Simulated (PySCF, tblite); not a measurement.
# Ethane (C2H6): isotopologues and vibrational averages

Aim: rotational constants, zero-point energies and shieldings of isotopologues of Ethane (C2H6) (`CC`).

Computed with tblite 0.8.0 (tight binding) and PySCF 2.14.0 (DFT, with response routines of our own); each step states its level. Atoms count from 0 throughout.

## (1) The molecule as given

8 atoms, charge 0, multiplicity 1; geometry from: force field or distance geometry start.

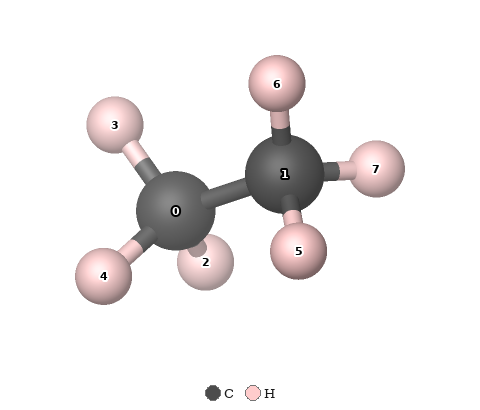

The starting geometry (carbon dark grey, hydrogen pink), atoms numbered.

## (2) GFN2-xTB relaxation, lowest of a short conformer search

What the job is given:

```
{"job": {"xc": "GFN2-xTB", "basis": "xTB", "kind": "relax"}, "charge": 0, "multiplicity": 1}
C     -0.712300     0.015400    -0.032500
C      0.725700     0.013600    -0.032500
H     -1.103800    -0.729800    -0.753800
H     -1.184100     1.036000    -0.357500
H     -1.207600    -0.224700     0.991900
H      1.060700    -0.663400     0.838800
H      1.223000     0.988500     0.154900
H      1.234600    -0.397900    -0.907500
```

Started as:

```sh
> OMP_NUM_THREADS=1 python ens_run.py task.json out
```

One launch serves the whole session.

What it wrote:

```text
step      E/eV     max force
  0    -199.15361    4.550
  1    -199.49980    0.885
  2    -199.52433    0.486
  3    -199.54261    0.344
  4    -199.54905    0.218
  5    -199.55462    0.199
  6    -199.55826    0.198
  7    -199.56144    0.161
  8    -199.56351    0.127
  9    -199.56540    0.121
 10    -199.56730    0.131
 11    -199.56910    0.117
 12    -199.57074    0.122
 13    -199.57266    0.133
 14    -199.57566    0.202
 15    -199.58031    0.255
 16    -199.58546    0.279
 17    -199.59073    0.295
 18    -199.59871    0.338
 19    -199.60754    0.373
 20    -199.61685    0.340
 21    -199.62453    0.214
 22    -199.62977    0.149
 23    -199.63200    0.073
 24    -199.63243    0.066
 25    -199.63223    0.083
 26    -199.63269    0.021
 27    -199.63272    0.018
 28    -199.63279    0.014
 29    -199.63280    0.009
 30    -199.63281    0.005
 31    -199.63281    0.004
```

Gain 0.479 eV; displacement 0.28 Å root mean square.

## (3) Tight optimisation and Hessian

What the job is given:

```
{"job": {"xc": "B3LYP", "basis": "pcSseg-1", "grid": 2, "temperatures": [200, 1000], "kind": "geom"}, "charge": 0, "multiplicity": 1}
C     -0.755418     0.017745    -0.041649
C      0.764638    -0.008160     0.017384
H     -1.136420    -0.895043    -0.494256
H     -1.101575     0.862261    -0.633502
H     -1.176105     0.104918     0.957702
H      1.110520    -0.852608     0.609459
H      1.145930     0.905159     0.468629
H      1.184658    -0.096621    -0.982027
```

What it wrote:

```text
step   0  E = -2172.0796893 eV  max force = 0.24150
step   1  E = -2172.0936737 eV  max force = 0.08586
step   2  E = -2172.0937968 eV  max force = 0.00511
step   3  E = -2172.0937973 eV  max force = 0.00018
step   4  E = -2172.0937973 eV  max force = 0.00018
harmonic wavenumbers (cm-1): 317.8 829.8 830.1 999.1 1215.9 1216.1 1397.8 1425.3 1496.1 1496.3 1496.4 1496.6 3018.1 3019.0 3070.9 3071.0 3094.3 3094.4
```

It took 77 s on 1 thread of Arm Neoverse V1, shared host; peak memory 0.37 GiB.

## (4) Displacements along the modes, parent

What the job is given:

```
{"job": {"xc": "B3LYP", "basis": "pcSseg-1", "grid": 2, "temperatures": [200, 1000], "kind": "vib", "mass_numbers": [12, 12, 1, 1, 1, 1, 1, 1]}, "charge": 0, "multiplicity": 1}
C     -0.758969     0.017640    -0.041891
C      0.768026    -0.008228     0.017326
H     -1.158500    -0.897013    -0.495504
H     -1.123230     0.864233    -0.635670
H     -1.197917     0.106120     0.958846
H      1.132288    -0.854825     0.611099
H      1.167556     0.906422     0.470946
H      1.206975    -0.096700    -0.983412
```

What it wrote:

```text
mode    cm-1    km/mol   phi_rrr   E(+)/cm-1  E(-)/cm-1
  1    317.80     0.00      -0.0      63.35      63.34
  2    829.80     5.41      -0.0     150.68     150.68
  3    830.13     5.42      -0.0     150.71     150.71
  4    999.07     0.00    -320.6     168.77     191.86
  5   1215.86     0.00      -0.2     218.97     219.19
  6   1216.13     0.00       1.3     219.19     219.05
  7   1397.84     1.19       0.0     251.85     251.85
  8   1425.29     0.00     112.1     260.77     252.68
  9   1496.08    13.97       0.1     269.35     269.34
 10   1496.33     0.00      -4.6     269.18     269.53
 11   1496.44    13.98      -0.3     269.38     269.40
 12   1496.59     0.00     -52.2     267.49     271.28
 13   3018.13    57.99      -2.3     544.27     544.44
 14   3018.96     0.00    -742.4     517.54     570.96
 15   3070.89     0.00    -530.5     535.14     573.35
 16   3070.98     0.00     258.5     563.55     544.94
 17   3094.30    58.86      -0.0     558.65     558.65
 18   3094.44    58.85      -0.1     558.63     558.64
```

It took 80 s on 1 thread of Arm Neoverse V1, shared host; peak memory 0.37 GiB.

## (5) Displacements along the modes, 13C at atom 0

What the job is given:

```
{"job": {"xc": "B3LYP", "basis": "pcSseg-1", "grid": 2, "temperatures": [200, 1000], "kind": "vib", "mass_numbers": [13, 12, 1, 1, 1, 1, 1, 1]}, "charge": 0, "multiplicity": 1}
C     -0.758969     0.017640    -0.041891
C      0.768026    -0.008228     0.017326
H     -1.158500    -0.897013    -0.495504
H     -1.123230     0.864233    -0.635670
H     -1.197917     0.106120     0.958846
H      1.132288    -0.854825     0.611099
H      1.167556     0.906422     0.470946
H      1.206975    -0.096700    -0.983412
```

What it wrote:

```text
mode    cm-1    km/mol   phi_rrr   E(+)/cm-1  E(-)/cm-1
  1    317.80     0.00       0.0      63.34      63.35
  2    828.94     5.40      -0.1     150.52     150.53
  3    829.27     5.42      -0.1     150.55     150.55
  4    983.94     0.00     318.7     189.06     166.12
  5   1207.64     0.00      -0.5     217.48     217.73
  6   1207.91     0.00       1.8     217.74     217.56
  7   1392.33     1.13     -41.7     249.37     252.38
  8   1420.50     0.05    -110.2     251.91     259.86
  9   1494.28    12.17     -19.6     268.31     269.74
 10   1494.63    12.00      46.1     270.73     267.40
 11   1496.30     1.69       8.8     269.69     269.04
 12   1496.57     1.84      60.7     271.59     267.20
 13   3015.07    34.61   -1034.0     507.32     581.70
 14   3018.58    23.41    1037.5     582.41     507.79
 15   3064.07     2.92    -585.9     532.21     574.38
 16   3064.16     2.91     223.6     561.34     545.25
 17   3089.93    56.04    -314.7     546.83     569.45
 18   3090.07    56.04    -206.4     550.71     565.52
```

Wall time 81 s (1 thread of Arm Neoverse V1, shared host); peak memory 0.36 GiB.

## (6) Displacements along the modes, 2H at atom 2

What the job is given:

```
{"job": {"xc": "B3LYP", "basis": "pcSseg-1", "grid": 2, "temperatures": [200, 1000], "kind": "vib", "mass_numbers": [12, 12, 2, 1, 1, 1, 1, 1]}, "charge": 0, "multiplicity": 1}
C     -0.758969     0.017640    -0.041891
C      0.768026    -0.008228     0.017326
H     -1.158500    -0.897013    -0.495504
H     -1.123230     0.864233    -0.635670
H     -1.197917     0.106120     0.958846
H      1.132288    -0.854825     0.611099
H      1.167556     0.906422     0.470946
H      1.206975    -0.096700    -0.983412
```

What it wrote:

```text
mode    cm-1    km/mol   phi_rrr   E(+)/cm-1  E(-)/cm-1
  1    298.19     0.00       0.6      59.69      59.75
  2    721.36     3.19      32.4     131.95     129.61
  3    814.11     5.80       0.0     147.81     147.85
  4    983.44     0.40     274.0     187.27     167.54
  5   1136.22     1.11      42.8     206.29     203.20
  6   1177.83     0.30       0.7     212.09     212.27
  7   1319.29     2.00      30.9     239.12     236.89
  8   1329.53     3.78       0.5     239.52     239.46
  9   1412.61     0.67    -124.8     250.11     259.13
 10   1474.03     5.17      90.4     268.76     262.21
 11   1495.73     8.45      66.5     271.69     266.89
 12   1496.49     6.73     -32.3     268.23     270.59
 13   2245.16    14.06   -1228.3     363.17     451.38
 14   3018.54    29.65    1051.1     582.95     507.35
 15   3040.52    22.57    1274.2     595.72     504.12
 16   3070.77     0.00       2.4     554.26     554.16
 17   3083.97    35.61    -804.7     529.17     586.95
 18   3094.26    58.61       3.7     558.75     558.49
```

Run time: 82 s. Hardware: 1 thread of Arm Neoverse V1, shared host; peak memory 0.36 GiB.

## (7) Displacements along the modes, 13C at atom 0, 13C at atom 1

What the job is given:

```
{"job": {"xc": "B3LYP", "basis": "pcSseg-1", "grid": 2, "temperatures": [200, 1000], "kind": "vib", "mass_numbers": [13, 13, 1, 1, 1, 1, 1, 1]}, "charge": 0, "multiplicity": 1}
C     -0.758969     0.017640    -0.041891
C      0.768026    -0.008228     0.017326
H     -1.158500    -0.897013    -0.495504
H     -1.123230     0.864233    -0.635670
H     -1.197917     0.106120     0.958846
H      1.132288    -0.854825     0.611099
H      1.167556     0.906422     0.470946
H      1.206975    -0.096700    -0.983412
```

What it wrote:

```text
mode    cm-1    km/mol   phi_rrr   E(+)/cm-1  E(-)/cm-1
  1    317.80     0.00       0.0      63.34      63.35
  2    828.12     5.40       0.0     150.37     150.37
  3    828.44     5.42       0.0     150.40     150.40
  4    968.50     0.00     316.2     186.19     163.42
  5   1199.42     0.00       0.8     216.26     216.00
  6   1199.70     0.00       2.2     216.28     216.07
  7   1388.46     1.15      -0.0     250.16     250.16
  8   1414.10     0.00     101.8     258.38     251.03
  9   1492.89    13.71      -0.0     268.77     268.77
 10   1493.25    13.71      -0.0     268.81     268.81
 11   1495.80     0.00       4.1     269.42     269.10
 12   1496.05     0.00     -51.8     267.41     271.16
 13   3014.83    57.98      -5.1     543.58     543.94
 14   3015.38     0.00    -741.4     516.93     570.27
 15   3059.81     0.00    -530.2     533.14     571.33
 16   3059.90     0.00     247.6     561.15     543.33
 17   3083.00    59.06      -0.0     556.61     556.61
 18   3083.14    59.05      -0.1     556.59     556.60
```

Wall time 81 s (1 thread of Arm Neoverse V1, shared host); peak memory 0.36 GiB.

## (8) Displacements along the modes, 2H at atom 2, 2H at atom 3

What the job is given:

```
{"job": {"xc": "B3LYP", "basis": "pcSseg-1", "grid": 2, "temperatures": [200, 1000], "kind": "vib", "mass_numbers": [12, 12, 2, 2, 1, 1, 1, 1]}, "charge": 0, "multiplicity": 1}
C     -0.758969     0.017640    -0.041891
C      0.768026    -0.008228     0.017326
H     -1.158500    -0.897013    -0.495504
H     -1.123230     0.864233    -0.635670
H     -1.197917     0.106120     0.958846
H      1.132288    -0.854825     0.611099
H      1.167556     0.906422     0.470946
H      1.206975    -0.096700    -0.983412
```

What it wrote:

```text
mode    cm-1    km/mol   phi_rrr   E(+)/cm-1  E(-)/cm-1
  1    284.79     0.00      -1.2      58.22      58.10
  2    690.78     3.03       0.1     125.12     125.10
  3    744.18     4.26      29.2     135.83     133.71
  4    949.92     1.12     181.9     177.77     164.67
  5   1095.84     1.84     -63.4     195.10     199.62
  6   1129.25     1.25       0.5     203.67     203.56
  7   1140.65     0.62      77.9     208.38     202.64
  8   1321.97     6.69      -7.8     238.20     238.65
  9   1324.90     1.33      24.1     239.98     238.29
 10   1412.99     0.48     128.5     259.33     250.06
 11   1495.17     7.45     -41.0     267.70     270.65
 12   1495.95     6.83      63.5     271.61     267.05
 13   2207.01    14.35     813.2     427.98     369.48
 14   2284.98    13.64       1.4     413.01     412.93
 15   3018.54    29.12   -1051.4     507.34     582.96
 16   3058.73    11.69    1604.2     612.42     497.30
 17   3082.75    29.97      17.9     558.65     557.33
 18   3086.80    46.74    -545.6     538.46     577.61
```

It took 83 s on 1 thread of Arm Neoverse V1, shared host; peak memory 0.36 GiB.

## (9) Displacements along the modes, 2H at atom 2, 2H at atom 3, 2H at atom 4

What the job is given:

```
{"job": {"xc": "B3LYP", "basis": "pcSseg-1", "grid": 2, "temperatures": [200, 1000], "kind": "vib", "mass_numbers": [12, 12, 2, 2, 2, 1, 1, 1]}, "charge": 0, "multiplicity": 1}
C     -0.758969     0.017640    -0.041891
C      0.768026    -0.008228     0.017326
H     -1.158500    -0.897013    -0.495504
H     -1.123230     0.864233    -0.635670
H     -1.197917     0.106120     0.958846
H      1.132288    -0.854825     0.611099
H      1.167556     0.906422     0.470946
H      1.206975    -0.096700    -0.983412
```

What it wrote:

```text
mode    cm-1    km/mol   phi_rrr   E(+)/cm-1  E(-)/cm-1
  1    275.28     0.00      -1.6      57.68      57.50
  2    684.48     3.33      -4.3     123.85     124.14
  3    684.73     3.34      -3.9     123.87     124.17
  4    906.82     0.05    -139.4     158.36     168.41
  5   1076.44     4.14     -20.0     193.09     194.55
  6   1076.66     4.14     -42.1     192.32     195.38
  7   1129.42     0.87       4.7     203.74     203.56
  8   1129.63     0.87      -7.8     203.42     203.96
  9   1134.76     0.50     174.0     210.81     198.26
 10   1412.25     0.54    -128.4     249.94     259.21
 11   1494.81     7.07     -24.4     268.24     270.02
 12   1495.12     7.07      71.6     271.76     266.57
 13   2170.31    14.60     630.9     414.28     368.89
 14   2284.96    13.60     534.4     432.18     393.75
 15   2285.02    13.60      81.6     415.88     410.04
 16   3018.54    28.95   -1051.4     507.33     582.96
 17   3082.73    29.99     809.6     587.06     528.90
 18   3082.83    29.98    -173.5     551.76     564.19
```

It took 82 s on 1 thread of Arm Neoverse V1, shared host; peak memory 0.36 GiB.

## (10) Displacements along the modes, 2H at atom 2, 2H at atom 3, 2H at atom 4, 2H at atom 5, 2H at atom 6, 2H at atom 7

What the job is given:

```
{"job": {"xc": "B3LYP", "basis": "pcSseg-1", "grid": 2, "temperatures": [200, 1000], "kind": "vib", "mass_numbers": [12, 12, 2, 2, 2, 2, 2, 2]}, "charge": 0, "multiplicity": 1}
C     -0.758969     0.017640    -0.041891
C      0.768026    -0.008228     0.017326
H     -1.158500    -0.897013    -0.495504
H     -1.123230     0.864233    -0.635670
H     -1.197917     0.106120     0.958846
H      1.132288    -0.854825     0.611099
H      1.167556     0.906422     0.470946
H      1.206975    -0.096700    -0.983412
```

What it wrote:

```text
mode    cm-1    km/mol   phi_rrr   E(+)/cm-1  E(-)/cm-1
  1    224.80     0.00      -0.0      43.56      43.55
  2    599.68     2.72       0.0     108.64     108.64
  3    599.92     2.73      -0.0     108.67     108.67
  4    845.01     0.00    -110.3     148.23     156.19
  5    977.09     0.00       8.4     176.20     175.70
  6    977.25     0.00      12.5     176.42     175.53
  7   1067.88     0.89       0.0     192.36     192.36
  8   1068.83     0.00     -12.1     191.99     192.88
  9   1069.01     0.00      36.8     193.80     191.10
 10   1084.26     8.56       0.0     195.21     195.20
 11   1084.51     8.56       0.0     195.24     195.24
 12   1170.90     0.00    -216.0     203.28     218.84
 13   2166.45    29.08      -0.6     390.55     390.59
 14   2174.12     0.00    -442.0     375.85     407.66
 15   2278.03     0.00     294.8     421.46     400.20
 16   2278.08     0.00     250.5     419.85     401.82
 17   2291.71    28.36       0.0     413.45     413.45
 18   2291.80    28.35      -0.1     413.43     413.44
```

Run time: 81 s. Hardware: 1 thread of Arm Neoverse V1, shared host; peak memory 0.36 GiB.

## (11) Vibrational averages by isotopologue

What the job is given:

```
{"job": {"xc": "B3LYP", "basis": "pcSseg-1", "grid": 2, "temperatures": [200, 1000], "kind": "iso"}, "charge": 0, "multiplicity": 1}
C     -0.758969     0.017640    -0.041891
C      0.768026    -0.008228     0.017326
H     -1.158500    -0.897013    -0.495504
H     -1.123230     0.864233    -0.635670
H     -1.197917     0.106120     0.958846
H      1.132288    -0.854825     0.611099
H      1.167556     0.906422     0.470946
H      1.206975    -0.096700    -0.983412
```

What it wrote:

```text
parent
  Be/MHz 80287.333 19915.61 19915.457
  B0/MHz 79240.965 19662.437 19662.937
  ZPE/cm-1 16292.5
  <sigma>(0 K)/ppm 165.370 165.372 29.853 29.852 29.852 29.852 29.853 29.852
13C at atom 0
  Be/MHz 80287.333 19480.344 19480.198
  B0/MHz 79242.154 19235.448 19235.938
  ZPE/cm-1 16256.0
  <sigma>(0 K)/ppm 165.375 165.377 29.854 29.854 29.854 29.852 29.853 29.852
2H at atom 2
  Be/MHz 69810.376 18880.381 18236.655
  B0/MHz 68959.281 18649.446 18012.274
  ZPE/cm-1 15606.0
  <sigma>(0 K)/ppm 165.702 165.463 29.977 29.871 29.871 29.860 29.858 29.860
13C at atom 0, 13C at atom 1
  Be/MHz 80287.333 19036.505 19036.365
  B0/MHz 79246.898 18800.107 18800.565
  ZPE/cm-1 16219.3
  <sigma>(0 K)/ppm 165.386 165.387 29.855 29.855 29.855 29.855 29.855 29.855
2H at atom 2, 2H at atom 3
  Be/MHz 60907.713 17776.887 17091.72
  B0/MHz 60209.574 17565.489 16887.298
  ZPE/cm-1 14912.6
  <sigma>(0 K)/ppm 166.041 165.565 29.999 29.998 29.889 29.867 29.867 29.868
2H at atom 2, 2H at atom 3, 2H at atom 4
  Be/MHz 53552.313 16476.197 16476.041
  B0/MHz 52969.653 16283.584 16284.008
  ZPE/cm-1 14212.4
  <sigma>(0 K)/ppm 166.392 165.673 30.020 30.019 30.019 29.875 29.876 29.875
2H at atom 2, 2H at atom 3, 2H at atom 4, 2H at atom 5, 2H at atom 6, 2H at atom 7
  Be/MHz 40174.526 13763.325 13763.179
  B0/MHz 39780.397 13614.155 13614.454
  ZPE/cm-1 12124.7
  <sigma>(0 K)/ppm 166.712 166.713 30.045 30.045 30.045 30.045 30.045 30.045
```

Rotational constants (MHz) at equilibrium and in the ground state:

```tsv
isotopologue	Be	B0	zero-point change (cm⁻¹)
parent	80287.3, 19915.6, 19915.5	79241.0, 19662.4, 19662.9	0.0
13C at atom 0	80287.3, 19480.3, 19480.2	79242.2, 19235.4, 19235.9	-36.5
2H at atom 2	69810.4, 18880.4, 18236.7	68959.3, 18649.4, 18012.3	-686.5
13C at atom 0, 13C at atom 1	80287.3, 19036.5, 19036.4	79246.9, 18800.1, 18800.6	-73.2
2H at atom 2, 2H at atom 3	60907.7, 17776.9, 17091.7	60209.6, 17565.5, 16887.3	-1379.9
2H at atom 2, 2H at atom 3, 2H at atom 4	53552.3, 16476.2, 16476.0	52969.7, 16283.6, 16284.0	-2080.1
2H at atom 2, 2H at atom 3, 2H at atom 4, 2H at atom 5, 2H at atom 6, 2H at atom 7	40174.5, 13763.3, 13763.2	39780.4, 13614.2, 13614.5	-4167.9
```

Shieldings of the first species (ppm): at equilibrium, the vibrational parts at 0 K, and the averages:

```tsv
atom	equilibrium	anharmonic	harmonic	0 K	200 K	1000 K
C0	170.37	-1.60	-3.40	165.37	165.41	166.13
C1	170.37	-1.60	-3.39	165.37	165.41	166.13
H2	30.58	-0.20	-0.53	29.85	29.85	29.71
H3	30.58	-0.20	-0.53	29.85	29.85	29.71
H4	30.58	-0.20	-0.53	29.85	29.85	29.71
H5	30.58	-0.20	-0.53	29.85	29.85	29.71
H6	30.58	-0.20	-0.53	29.85	29.85	29.71
H7	30.58	-0.20	-0.53	29.85	29.85	29.71
```

Isotope effects on the shieldings at 0 K (ppb; positive means more shielded):

```tsv
atom	13C at atom 0	2H at atom 2	13C at atom 0, 13C at atom 1	2H at atom 2, 2H at atom 3	2H at atom 2, 2H at atom 3, 2H at atom 4	2H at atom 2, 2H at atom 3, 2H at atom 4, 2H at atom 5, 2H at atom 6, 2H at atom 7
C0	4	332	16	670	1022	1342
C1	5	91	16	193	301	1341
H2	1	124	2	146	167	192
H3	1	19	2	146	167	193
H4	2	19	2	36	167	193
H5	0	8	2	15	23	193
H6	0	6	2	14	23	192
H7	0	8	2	16	23	193
```

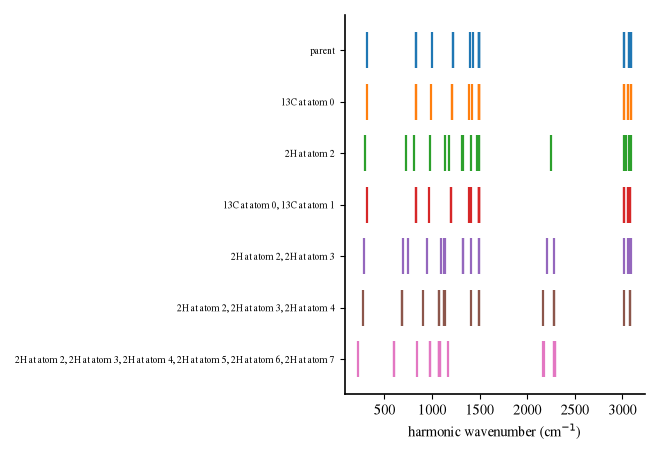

Harmonic wavenumbers of each isotopologue.

## (12) Results

| quantity | value |
| --- | --- |
| point group | D3d |
| B0 of the first species | 79241.0, 19662.4, 19662.9 MHz |
| zero-point energy | 16293 cm⁻¹ |
| zero-point change of σ(C0) | -5.00 ppm |

**Reading.** Zero-point motion changes the shielding of C0, C1 most, by -5.00 ppm. The largest secondary isotope effect is 1342 ppb on C0, 1 bond from the change (2H at atom 2, 2H at atom 3, 2H at atom 4, 2H at atom 5, 2H at atom 6, 2H at atom 7). Internal rotors are held in one well.
